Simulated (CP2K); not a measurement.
# CH5BO2 (SMILES COBO): PM6

What is the energy change on altering one bond length of CH5BO2 at PM6? 

The results are computed with CP2K 2026.2.

2 further runs of the same task are left out: 2 set aside as unsound or not needed.

**1. Starting point**

CH5BO2 has 9 atoms, charge 0, and is taken as a singlet. As SMILES, `COBO`. The coordinates come from a PBE0-D4/def2-TZVP relaxation. This is one conformer, not always the lowest.

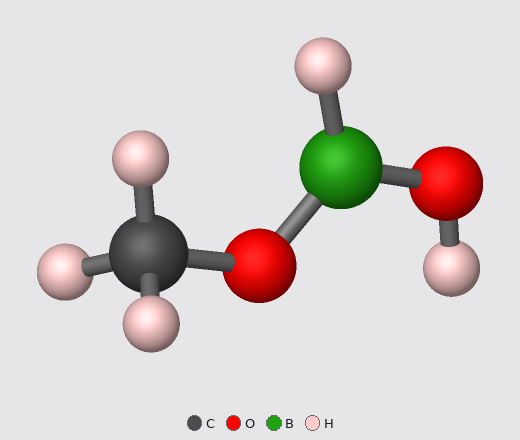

Viewed from a chosen angle; carbon dark grey, oxygen red, boron green, hydrogen pink.

**2. The energy at PM6**

File molecule.pdb:

```
HETATM    1 C    MOL A   1       0.282   0.802  -1.057  1.00  0.00           C
HETATM    2 O    MOL A   1      -0.114   0.455   0.251  1.00  0.00           O
HETATM    3 B    MOL A   1      -0.135  -0.834   0.672  1.00  0.00           B
HETATM    4 O    MOL A   1      -0.525  -1.118   1.938  1.00  0.00           O
HETATM    5 H    MOL A   1       0.568  -0.080  -1.638  1.00  0.00           H
HETATM    6 H    MOL A   1       1.131   1.486  -1.006  1.00  0.00           H
HETATM    7 H    MOL A   1      -0.545   1.308  -1.562  1.00  0.00           H
HETATM    8 H    MOL A   1       0.184  -1.738  -0.048  1.00  0.00           H
HETATM    9 H    MOL A   1      -0.759  -0.326   2.432  1.00  0.00           H
END
```

File molecule.inp:

```
&GLOBAL
   PROJECT_NAME molecule
   RUN_TYPE ENERGY
   PRINT_LEVEL MEDIUM
&END

&FORCE_EVAL
   METHOD QUICKSTEP
   &DFT
      ! Quickstep
      &QS
         METHOD PM6
         EPS_DEFAULT 1.0E-10
         &SE
            &COULOMB
               CUTOFF [angstrom] 50
               RC_RANGE [angstrom] 0
            &END
            &EXCHANGE
               CUTOFF [angstrom] 50
               RC_RANGE [angstrom] 0
            &END
         &END
      &END
      &POISSON
         PERIODIC NONE
         POISSON_SOLVER ANALYTIC
      &END
      &SCF
         SCF_GUESS ATOMIC
         EPS_SCF 1.0E-06
         MAX_SCF 50
         &OT
            MINIMIZER DIIS
            PRECONDITIONER FULL_ALL
         &END
         &OUTER_SCF
            EPS_SCF 1.0E-06
            MAX_SCF 5
         &END
      &END
      ! extra output
      &PRINT
         &MOMENTS
            PERIODIC F
            REFERENCE COM
            MAX_MOMENT 1
         &END
         &MO_CUBES
            NLUMO 5
            NHOMO -1
            WRITE_CUBE F
         &END
         &HIRSHFELD OFF
         &END
      &END
   &END
   ! structure
   &SUBSYS
      ! box in angstrom
      &CELL
         ABC 11.9 13.2 14.1
         PERIODIC NONE
      &END
      &TOPOLOGY
         COORD_FILE_NAME molecule.pdb
         COORD_FILE_FORMAT PDB
         CONN_FILE_FORMAT OFF
         &CENTER_COORDINATES
         &END
      &END
   &END
&END
```

Command:

```console
OMP_NUM_THREADS=1 cp2k.psmp -i molecule.inp -o molecule.out
```

Standard output:

```text
CP2K| version string:                                       CP2K version 2026.2
[...]
 GLOBAL| Method name                                                        CP2K
[...]
 GLOBAL| Run type                                                         ENERGY
[...]
                             - Atoms:                                          9
[...]
                             - Spherical basis functions:                     21
[...]
 Number of electrons:                                                         24
[...]
     1 OT DIIS     0.15E+00    0.0     0.32359912       -25.4726739597 -2.55E+01
[...]
     7 OT DIIS     0.15E+00    0.0     0.00000046       -30.5464999308 -6.86E-11
  *** SCF run converged in     7 steps ***
  Core-core repulsion energy [eV]:                           1449.46064694293591
  Core Hamiltonian energy [eV]:                             -1374.96920082764973
  Two-electron integral energy [eV]:                        -1811.40796241379553
  Electronic energy [eV]:                                   -2280.67318203454761
  Total energy [eV]:                                         -831.21253509161158
  Atomic reference energy [eV]:                               824.98471652528883
  Heat of formation [kcal/mol]:                              -143.61691931581825
[...]
 SE_DIPOLE| Moment [Debye]         -0.43278919      -1.31260972       1.69313463
 SE_DIPOLE| Derivative [a.u.]       0.00000000       0.00000000       0.00000000
 *** WARNING in qs_scf_post_se.F:140 :: Printing of MO cube files not ***
 *** implemented for Semi-Empirical method.                           ***
 ENERGY| Total FORCE_EVAL ( QS ) energy [hartree]            -30.546499930812587
[...]
```

Run time: 1.8 s. Hardware: 1 thread of Intel Xeon at 2.70GHz, shared host; peak memory 0.19 GiB.

**3. The distorted shape**

File molecule.pdb:

```
HETATM    1 C    MOL A   1       0.406   0.726  -0.982  1.00  0.00           C
HETATM    2 O    MOL A   1       0.010   0.379   0.327  1.00  0.00           O
HETATM    3 B    MOL A   1      -0.011  -0.910   0.747  1.00  0.00           B
HETATM    4 O    MOL A   1      -0.401  -1.194   2.014  1.00  0.00           O
HETATM    5 H    MOL A   1       0.692  -0.156  -1.562  1.00  0.00           H
HETATM    6 H    MOL A   1       1.255   1.411  -0.931  1.00  0.00           H
HETATM    7 H    MOL A   1      -0.545   1.308  -1.562  1.00  0.00           H
HETATM    8 H    MOL A   1       0.308  -1.814   0.028  1.00  0.00           H
HETATM    9 H    MOL A   1      -0.635  -0.402   2.508  1.00  0.00           H
END
```

File gas.inp:

```
&GLOBAL
  PROJECT_NAME gas
  RUN_TYPE ENERGY
  PRINT_LEVEL MEDIUM
&END GLOBAL

&FORCE_EVAL
  METHOD QS
  &DFT
    CHARGE 0
    MULTIPLICITY 1
    &QS
      METHOD PM6
      EPS_DEFAULT 1.0E-10
      &SE
        &COULOMB
          CUTOFF [angstrom] 50
          RC_RANGE [angstrom] 0
        &END COULOMB
        &EXCHANGE
          CUTOFF [angstrom] 50
          RC_RANGE [angstrom] 0
        &END EXCHANGE
      &END SE
    &END QS
    &POISSON
      PERIODIC NONE
      POISSON_SOLVER ANALYTIC
    &END POISSON
    &SCF
      SCF_GUESS ATOMIC
      EPS_SCF 1.0E-06
      MAX_SCF 50
      &OT ON
        MINIMIZER DIIS
        PRECONDITIONER FULL_ALL
      &END OT
      &OUTER_SCF
        EPS_SCF 1.0E-06
        MAX_SCF 5
      &END OUTER_SCF
    &END SCF
    &PRINT
      &MOMENTS
        PERIODIC F
        REFERENCE COM
        MAX_MOMENT 1
      &END MOMENTS
      &MO_CUBES
        NLUMO 5
        NHOMO -1
        WRITE_CUBE F
      &END MO_CUBES
      &HIRSHFELD OFF
      &END HIRSHFELD
    &END PRINT
  &END DFT
  &SUBSYS
    &CELL
      ABC [angstrom] 11.9 13.2 14.1
      PERIODIC NONE
    &END CELL
    &TOPOLOGY
      COORD_FILE_NAME molecule.pdb
      COORD_FILE_FORMAT PDB
      CONN_FILE_FORMAT OFF
      &CENTER_COORDINATES
      &END CENTER_COORDINATES
    &END TOPOLOGY
  &END SUBSYS
&END FORCE_EVAL
```

Command:

```console
OMP_NUM_THREADS=1 cp2k.psmp gas.inp > gas.out
```

Standard output:

```text
CP2K| version string:                                       CP2K version 2026.2
[...]
 GLOBAL| Method name                                                        CP2K
[...]
 GLOBAL| Run type                                                         ENERGY
[...]
                             - Atoms:                                          9
[...]
                             - Spherical basis functions:                     21
[...]
 Number of electrons:                                                         24
[...]
     1 OT DIIS     0.15E+00    0.0     0.32186619       -25.5561417781 -2.56E+01
[...]
     6 OT DIIS     0.15E+00    0.0     0.00000051       -30.5363371802 -2.25E-10
  *** SCF run converged in     6 steps ***
  Core-core repulsion energy [eV]:                           1440.95912770833365
  Core Hamiltonian energy [eV]:                             -1373.54181018478880
  Two-electron integral energy [eV]:                        -1796.70662021698035
  Electronic energy [eV]:                                   -2271.89512029327898
  Total energy [eV]:                                         -830.93599258494532
  Atomic reference energy [eV]:                               824.98471652528883
  Heat of formation [kcal/mol]:                              -137.23969710801921
[...]
 SE_DIPOLE| Moment [Debye]         -0.31955616      -1.39491069       1.76941832
 SE_DIPOLE| Derivative [a.u.]       0.00000000       0.00000000       0.00000000
 *** WARNING in qs_scf_post_se.F:140 :: Printing of MO cube files not ***
 *** implemented for Semi-Empirical method.                           ***
 ENERGY| Total FORCE_EVAL ( QS ) energy [hartree]            -30.536337180247450
[...]
```

It took 1.8 s on 1 thread of Intel Xeon at 2.70GHz, shared host; peak memory 0.19 GiB.

**4. Outcome**

Level: PM6.

| quantity | value |
| --- | --- |
| first shape: total energy | -30.54650 Eh |
| first shape: dipole moment | 2.19 D |
| first shape: heat of formation | -143.6 kcal/mol |
| distorted shape: total energy | -30.53634 Eh |
| distorted shape: dipole moment | 2.28 D |
| distorted shape: heat of formation | -137.2 kcal/mol |
| energy change with the C1–H7 bond stretched from 1.093 to 1.257 Å | 0.277 eV |

With the C1–H7 bond stretched from 1.093 to 1.257 Å the energy rises by 0.28 eV (26.7 kJ/mol). The first shape isn't relaxed at this level, so the change isn't measured from a minimum.
